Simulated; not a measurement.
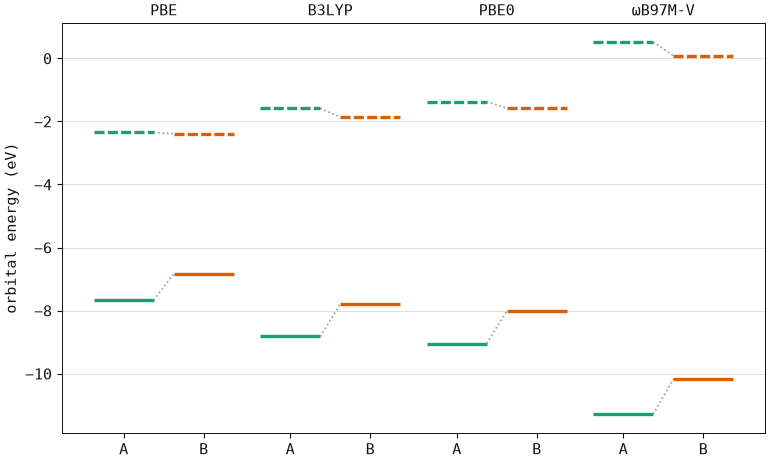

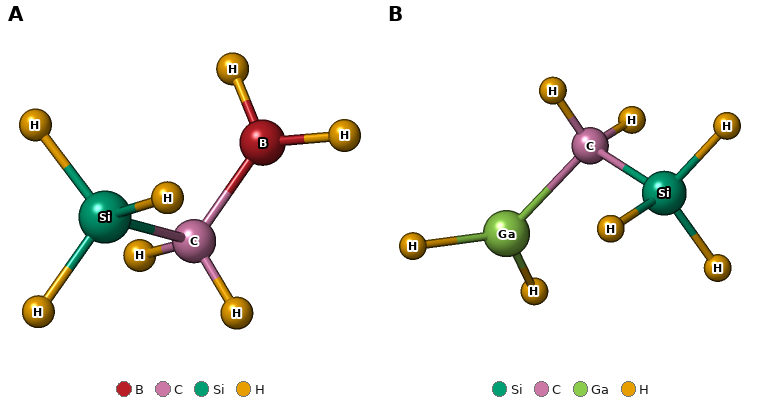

One change: A, CH₇BSi (SMILES BC[SiH3]), becomes B, CH₇GaSi (SMILES [SiH3][CH2][GaH2]). BH₂ on C is replaced by GaH₂. HOMO (solid) and LUMO (dashed) computed in def2-TZVPP at PBE0-D4/def2-TZVP geometries, both minima by their frequencies, gas phase. Empty levels above zero depend strongly on the basis.

**What does the change do to HOMO and LUMO?**

PBE: the HOMO rises by 0.83 eV, the LUMO falls by 0.04 eV, and the separation goes from 5.32 to 4.45 eV. B3LYP: the HOMO rises by 1.02 eV, the LUMO falls by 0.27 eV, and the separation goes from 7.24 to 5.94 eV. PBE0: the HOMO rises by 1.03 eV, the LUMO falls by 0.21 eV, and the separation goes from 7.68 to 6.43 eV. ωB97M-V: the HOMO rises by 1.11 eV, the LUMO falls by 0.43 eV, and the separation goes from 11.81 to 10.26 eV.

**Do the functionals agree on the effect?**

They agree on the direction for both levels; the HOMO shift lies between 0.83 and 1.11 eV and the LUMO shift between −0.43 and −0.04 eV, while the separations themselves differ by up to 6.5 eV between functionals.
